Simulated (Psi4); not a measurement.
# RbLi (SMILES [Li][Rb]) at CCSD(T)/def2-TZVPP (core potential, sweep point 4)

What is the vertical singlet–triplet gap of RbLi at CCSD(T)/def2-TZVPP (core potential, sweep point 4)? 

The results are computed with Psi4 1.11.

### Step 1. Starting point

The species is RbLi (2 atoms), meant as a singlet with charge 0. SMILES: `[Li][Rb]`. Geometry: relaxed at PBE0-D4/def2-TZVP.

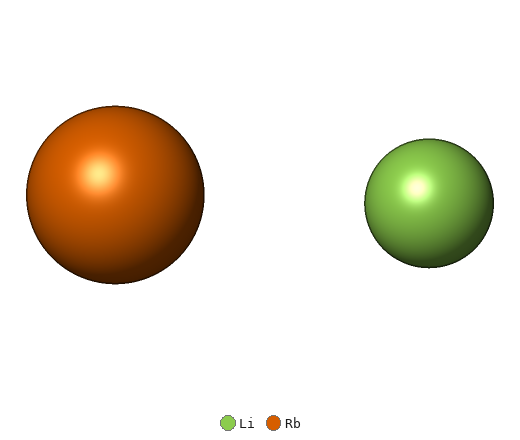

Viewed from a chosen angle; lithium green, rubidium orange.

### Step 2. The energy at CCSD(T)/def2-TZVPP (core potential, sweep point 4)

The input, job.py:

```python
import psi4

psi4.set_memory(1600000000)
psi4.set_num_threads(1)
psi4.core.set_output_file('psi4.out', False)

molecule = psi4.geometry("""
Li     0.000000     0.000000    -0.201360
Rb     0.000000     0.000000     3.351730
symmetry c1
""")

psi4.set_options(dict(basis='def2-TZVPP', puream=True, scf_type='pk', num_frozen_docc=0))

E = psi4.energy('ccsd(t)', molecule=molecule)
print(f'total energy {E:.8f} hartree = {E * 27.211386:.5f} eV')
```

The run is started by

```
$ python job.py
```

psi4.out:

```text
[...]
    !!!  WARNING: ECP capability is in beta. Please check occupations closely.  !!!
[...]
  Running in c1 symmetry.
[...]
  Nuclear repulsion =    4.021227913756759
[...]
  Multiplicity = 1
[...]
  Nalpha       = 6
  Nbeta        = 6
[...]
    Number of basis functions: 59
[...]
   @RHF iter   1:   -31.15786896771459   -6.21846e-01   3.12527e-03 DIIS/ADIIS
[...]
   @RHF iter  10:   -31.23370173852413   -1.06510e-11   3.57430e-09 DIIS
[...]
    Orbital Energies [Eh]
    ---------------------
    Doubly Occupied:
       1A     -2.439564     2A     -1.578160     3A     -0.810593
       4A     -0.810593     5A     -0.809311     6A     -0.147387
[...]
  @RHF Final Energy:   -31.23370173852413
   => Energetics <=
    Nuclear Repulsion Energy =              4.0212279137567588
    One-Electron Energy =                 -57.3186425590888433
    Two-Electron Energy =                  22.0637129068079574
    Total Energy =                        -31.2337017385241253
[...]
 Multipole Moments:
 ------------------------------------------------------------------------------------
     Multipole            Electronic (a.u.)      Nuclear  (a.u.)        Total (a.u.)
 ------------------------------------------------------------------------------------
 L = 1.  Multiply by 2.5417464519 to convert [e a0] to [Debye]
 Dipole X            :          0.0000000            0.0000000            0.0000000
 Dipole Y            :         -0.0000000            0.0000000           -0.0000000
 Dipole Z            :         15.9989066          -13.9937500            2.0051566
 Magnitude           :                                                    2.0051566
[...]
      * MP2 total energy                      =  -31.377512705264959
[...]
      * CCSD total energy                     =  -31.400004294675508
[...]
      * CCSD(T) total energy                  =  -31.403035529253760
```

The script printed:

```text
total energy -31.40303553 hartree = -854.52012 eV
```

It took 6.9 s on 1 thread of Intel Xeon at 2.70GHz, shared host; peak memory 0.34 GiB.

### Step 3. The triplet, same level

The input, lirb.py:

```python
import psi4

psi4.set_memory('1600 MB')
psi4.set_num_threads(1)
psi4.core.set_output_file('run.log', False)

geom = psi4.geometry("""
0 3
Li     0.000000     0.000000    -0.201360
Rb     0.000000     0.000000     3.351730
units angstrom
symmetry c1
""")

psi4.set_options({
    'basis': 'def2-TZVPP',
    'reference': 'uhf',
    'puream': True,
    'scf_type': 'pk',
    'num_frozen_docc': 0,
    'maxiter': 100,
})

E, wfn = psi4.energy("ccsd(t)", return_wfn=True)
print(f'total energy {E:.8f} hartree = {E * 27.211386:.5f} eV')
for k, v in sorted(psi4.core.scalar_variables().items()):
    print(f'{k:45s} {v:18.10f}')
```

The run is started by

```
$ python lirb.py
```

run.log:

```text
[...]
    !!!  WARNING: ECP capability is in beta. Please check occupations closely.  !!!
[...]
  Running in c1 symmetry.
[...]
  Nuclear repulsion =    4.021227913756759
[...]
  Multiplicity = 3
[...]
  Nalpha       = 7
  Nbeta        = 5
[...]
    Number of basis functions: 59
[...]
   @UHF iter   1:   -31.19692073554813   -6.60898e-01   2.58855e-03 ADIIS/DIIS
[...]
   @UHF iter  13:   -31.22353553886285   -8.14282e-12   5.93814e-09 DIIS
[...]
   @S^2 Observed:                2.000394677E+00
[...]
    Orbital Energies [Eh]
    ---------------------
    Alpha Occupied:
       1A     -2.492547     2A     -1.584042     3A     -0.816675
       4A     -0.814245     5A     -0.814245     6A     -0.227181
       7A     -0.127161
    Alpha Virtual:
       8A      0.005147     9A      0.005147    10A      0.016203
      11A      0.028152    12A      0.028152    13A      0.035419
      14A      0.035419    15A      0.038583    16A      0.054107
      17A      0.072819    18A      0.072819    19A      0.073916
      20A      0.107524    21A      0.107524    22A      0.118029
      23A      0.118029    24A      0.119646    25A      0.133966
[...]
  @UHF Final Energy:   -31.22353553886285
   => Energetics <=
    Nuclear Repulsion Energy =              4.0212279137567588
    One-Electron Energy =                 -57.1238593473958502
    Two-Electron Energy =                  21.8790958947762348
    Total Energy =                        -31.2235355388628548
  UHF NO Occupations:
  HONO-2 :    5  A 1.9999305
  HONO-1 :    6  A 1.0000000
[...]
 Multipole Moments:
 ------------------------------------------------------------------------------------
     Multipole            Electronic (a.u.)      Nuclear  (a.u.)        Total (a.u.)
 ------------------------------------------------------------------------------------
 L = 1.  Multiply by 2.5417464519 to convert [e a0] to [Debye]
 Dipole X            :         -0.0000015            0.0000000           -0.0000015
 Dipole Y            :          0.0000044            0.0000000            0.0000044
 Dipole Z            :         13.5906681          -13.9937500           -0.4030820
 Magnitude           :                                                    0.4030820
[...]
      * MP2 total energy                      =  -31.352605719213301
[...]
      * CCSD total energy                     =  -31.369102468166698
[...]
      * CCSD(T) total energy                     =  -31.371231095043353
```

Wall time 15 s (1 thread of Intel Xeon at 2.70GHz, shared host); peak memory 0.35 GiB.

### Step 4. Summary of results

Level: CCSD(T)/def2-TZVPP (core potential, sweep point 4).

```
                                                           quantity         value
                                              singlet: total energy  -31.40304 Eh
                       singlet: HOMO energy (Hartree–Fock orbitals)      -4.01 eV
                       singlet: LUMO energy (Hartree–Fock orbitals)      -0.02 eV
                     singlet: HOMO–LUMO gap (Hartree–Fock orbitals)       3.99 eV
                                        singlet: correlation energy    -169.3 mEh
                                            singlet: (T) correction     -3.03 mEh
                                             singlet: T1 diagnostic         0.015
                                              triplet: total energy  -31.37123 Eh
triplet: HOMO energy (Hartree–Fock orbitals) (highest over α and β)      -3.46 eV
 triplet: LUMO energy (Hartree–Fock orbitals) (lowest over α and β)       0.02 eV
                                        triplet: correlation energy    -147.7 mEh
                                            triplet: (T) correction     -2.13 mEh
                         triplet: ⟨S²⟩ of the reference determinant         2.000
                                             triplet: T1 diagnostic         0.025
                   vertical energy of the triplet above the singlet      0.865 eV
```

What this shows: At this shape the triplet lies 0.87 eV (83.5 kJ/mol) above the singlet. The triples (singlet) make up 1.8 % of the correlation energy. The triples (triplet) make up 1.4 % of the correlation energy.
